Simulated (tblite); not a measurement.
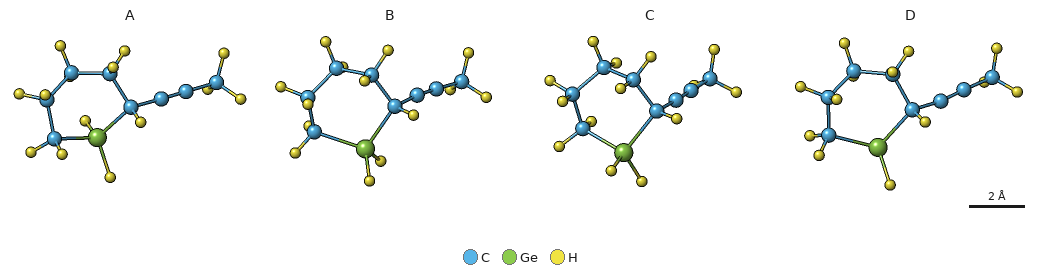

4 geometries from one relaxation of C$_{8}$H$_{14}$Ge, in shuffled order. The picture is a ball-and-stick view, seen at a tilt.

Theory: tblite 0.8.0, GFN2-xTB geometry optimisation, gas phase. 

Question: Order the frames from highest to lowest energy.

Answer: A, D, B, C. They are steps 0, 84, 142, 197, at +21.4 kcal/mol, +5.48 kcal/mol, +3.15 kcal/mol relative to the last. The atom that moves furthest after the best rigid fit is an H atom (3.01 Å). Largest moves by element: H 3.01 Å, C 1.19 Å, Ge 1.17 Å. Near-neighbour distances that change, for instance: C–Ge 2.705 → 3.220 Å, C–Ge 1.934 → 1.997 Å, C–H 1.140 → 1.095 Å, C–C 1.487 → 1.448 Å. Bond angles that change, for instance: C–Ge–H 107.2° → 113.2°, C–C–H 115.1° → 109.3°, H–C–H 114.5° → 108.8°. Among other motions, torsion angles change about C–Ge by about 100°, C–Ge by about 95°, C–C by about 65°. The energy falls by 21.4 kcal/mol in 197 geometry steps. Cost: 1.6 s on 1 thread of Arm Neoverse V2 (shared host).
